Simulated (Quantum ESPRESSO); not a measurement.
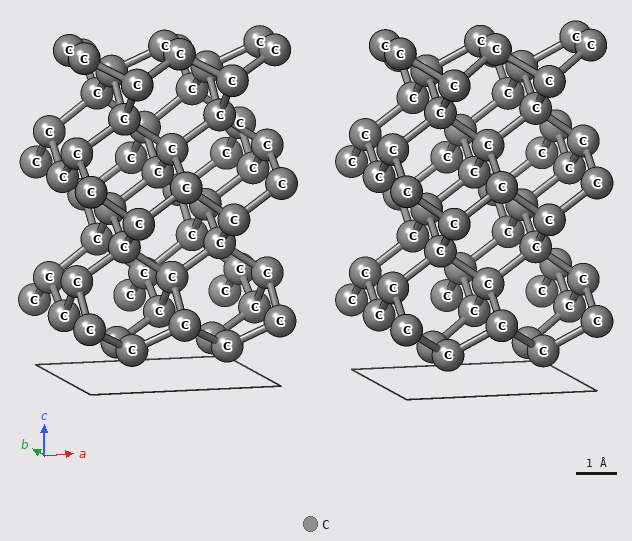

Two geometries of a slab of composition C, drawn at one scale. One is the start of a relaxation, the other its converged end. A ball-and-stick model of the 2 × 1 repeat of the cell, outlined in the plane, without the vacuum, seen slightly off an axis.

All numbers below come from Kohn-Sham DFT of a periodic cell, LDA, GBRV 1.5 LDA in Quantum ESPRESSO. (plane-wave cutoff 612.3 eV; k-point mesh 8 × 4 × 1; occupations fermi-dirac; smearing width 0.05 eV; no spin polarisation)

**Which one is relaxed?**

The left one is the relaxed one. The run lets the atoms move in a fixed cell. The energy falls by 2.497 eV per cell of the calculation in 11 geometry steps. The largest force component goes from 4.4 to 0.0018 eV/Å. The largest moves relative to the layer's centre, 0.17 Å, are those of C atoms. The cell stays as it was. Among the contacts that change: C–C 1.595 → 1.505 Å, C–C 1.545 → 1.510 Å, C–C 1.545 → 1.577 Å, C–C 1.380 → 1.370 Å. Among the angles between lasting bonds that change: C–C–C 109.5° → 95.4°, C–C–C 109.5° → 120.2°, C–C–C 104.5° → 113.9°.

Run time: the LDA relaxation behind this (20 atoms in its input) took 6.6 min of wall time on 8 MPI ranks of AMD EPYC 7R43 (Zen 3). Command: `OMP_NUM_THREADS=1 mpirun -n 8 pw.x -nk 2 -in pw.in > pw.out`. The host was shared with other jobs. Quantum ESPRESSO was version 7.5.
